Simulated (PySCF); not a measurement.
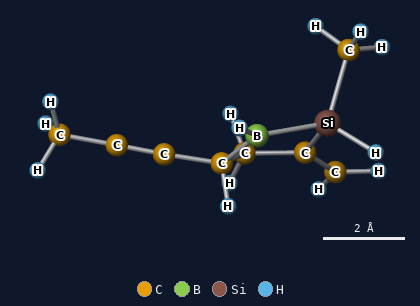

The input geometry (ball-and-stick view, seen at a tilt). Bond lengths as drawn: B–C 1.58 Å, B–H 1.17 Å, B–Si 1.96 Å, C–C 1.20 to 1.55 Å, C–H 1.08 to 1.11 Å, C–Si 1.91 Å and H–Si 1.48 Å.

**NMR shielding calculation, with input and output: C$_{8}$H$_{13}$BSi**

The run: NMR shielding calculation of C$_{8}$H$_{13}$BSi, SMILES C=C1C[C@H](C#CC)B[Si@@H]1C. Method and program: GIAO BLYP/pcSseg-1 NMR shielding, non-relativistic, IEF-PCM chloroform (PySCF 2.14.0).

The geometry comes from this level: GFN2-xTB. Figures and captions count atoms from 1; the log counts them from 0 in places.

## The input
```
{"job": {"xc": "BLYP", "basis": "pcSseg-1", "solvent": "chloroform", "grid": 1, "kind": "nmr", "pop": false}, "charge": 0, "multiplicity": 1}
C     -2.000889     2.417251     0.460314
C     -1.355858     1.262300     0.414392
C      0.004109     1.117544    -0.213303
C      0.839818     0.088430     0.584922
C      2.054496    -0.265650    -0.123880
C      3.031972    -0.561315    -0.752309
C      4.222005    -0.922727    -1.494855
B     -0.052589    -1.091080     1.140529
Si    -1.891660    -0.413694     1.148091
C     -3.120970    -1.249438    -0.054972
H     -1.596748     3.330623     0.044958
H     -2.975229     2.498304     0.913172
H      0.523011     2.076829    -0.283427
H     -0.118966     0.738974    -1.233678
H      1.148556     0.587502     1.522944
H      5.112656    -0.704259    -0.905196
H      4.268825    -0.355467    -2.424792
H      4.208306    -1.987011    -1.731673
H      0.431543    -2.098359     1.482756
H     -2.616622    -0.176985     2.414719
H     -3.427743    -2.220950     0.319973
H     -4.014014    -0.645875    -0.182320
H     -2.678762    -1.397963    -1.036288
```

The first line tells a small driver script what to run in PySCF; the rest is the geometry in Å.

Machine: 1 CPU thread, shared host.

Command:
```bash
OMP_NUM_THREADS=1 python <driver script> task.json out
```

## What the program printed
```
final grid: 85168 points
cycle   1  E = -626.5135969213  dE =  8.895e-01  |g| = 7.957e-01  |ddm| = 4.937e+00
cycle   2  E = -626.3292705932  dE =  1.843e-01  |g| = 1.121e+00  |ddm| = 2.248e+00
cycle   3  E = -626.6837994467  dE = -3.545e-01  |g| = 1.607e-01  |ddm| = 1.486e+00
cycle   4  E = -626.6893539114  dE = -5.554e-03  |g| = 8.514e-02  |ddm| = 2.300e-01
cycle   5  E = -626.6909762241  dE = -1.622e-03  |g| = 3.263e-02  |ddm| = 9.575e-02
cycle   6  E = -626.6912441719  dE = -2.679e-04  |g| = 1.183e-02  |ddm| = 4.246e-02
cycle   7  E = -626.6912730637  dE = -2.889e-05  |g| = 5.742e-03  |ddm| = 1.371e-02
cycle   8  E = -626.6912813324  dE = -8.269e-06  |g| = 9.816e-04  |ddm| = 6.536e-03
cycle   9  E = -626.6912815782  dE = -2.459e-07  |g| = 2.703e-04  |ddm| = 1.237e-03
cycle  10  E = -626.6912815966  dE = -1.834e-08  |g| = 7.332e-05  |ddm| = 4.048e-04
cycle  11  E = -626.6912815982  dE = -1.609e-09  |g| = 1.476e-05  |ddm| = 1.430e-04
cycle  12  E = -626.6912815982  dE = -2.979e-11  |g| = 1.027e-05  |ddm| = 2.807e-05
converged SCF energy = -626.6912815982

GIAO shielding tensors (ppm)
atom      isotropic    diamagn.    paramagn.     s11        s22        s33       span
  0 C       50.999     250.509    -199.510    -57.189     65.174    145.011    202.200
  1 C       10.769     263.622    -252.853    -91.417    -18.908    142.633    234.050
  2 C      125.722     250.940    -125.218     93.403    123.873    159.890     66.487
  3 C      124.382     262.091    -137.709     99.603    128.856    144.687     45.084
  4 C       93.809     257.047    -163.237     -6.599     14.120    273.907    280.506
  5 C       97.811     271.042    -173.231     17.093     22.055    254.285    237.193
  6 C      173.568     254.875     -81.307    165.414    165.888    189.402     23.988
  7 B      -23.051     196.252    -219.303   -125.239    -57.074    113.159    238.398
  8 Si     364.843     884.113    -519.269    320.582    360.707    413.241     92.659
  9 C      184.006     249.548     -65.542    173.168    182.756    196.094     22.925
 10 H       25.512      31.856      -6.344     22.650     24.649     29.238      6.588
 11 H       26.109      30.017      -3.909     23.138     24.683     30.504      7.366
 12 H       28.756      34.238      -5.482     25.158     29.941     31.168      6.010
 13 H       28.745      34.948      -6.204     25.390     29.536     31.308      5.918
 14 H       29.082      30.995      -1.913     23.076     30.796     33.373     10.297
 15 H       29.649      25.884       3.765     24.780     27.916     36.251     11.471
 16 H       29.644      30.311      -0.668     24.562     28.393     35.976     11.414
 17 H       29.639      29.732      -0.094     24.525     28.235     36.156     11.631
 18 H       21.959      31.502      -9.542     11.232     26.845     27.801     16.569
 19 H       27.263      30.305      -3.042     24.049     26.045     31.694      7.645
 20 H       31.637      28.479       3.158     27.047     28.455     39.408     12.361
 21 H       31.336      28.863       2.473     27.012     29.257     37.740     10.729
 22 H       31.504      33.111      -1.607     27.066     30.349     37.097     10.031
```

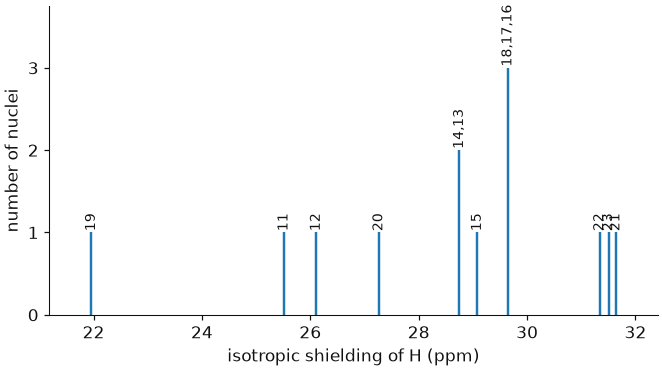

Isotropic shieldings of the hydrogen nuclei in this fixed geometry, labelled by atom number; shielding grows to the right, so chemical shift grows to the left. The least shielded is H19 (22.0 ppm), the most shielded H21 (31.6 ppm).

## Key numbers

| quantity | value |
| --- | --- |
| outcome | converged |
| total energy | −626.691282 hartree |
| HOMO | −5.57 eV |
| LUMO | −2.80 eV |
| dipole moment | 0.82 D |
| isotropic shielding, C | 10.8 to 184.0 ppm |
| isotropic shielding, B | −23.1 ppm |
| isotropic shielding, Si | 364.8 ppm |
| isotropic shielding, H | 22.0 to 31.6 ppm |
| wall time | 41 s |
| peak memory | 1.3 GiB |

Hardware used: one thread of Intel Xeon Platinum 8259CL. The machine was shared with other jobs.
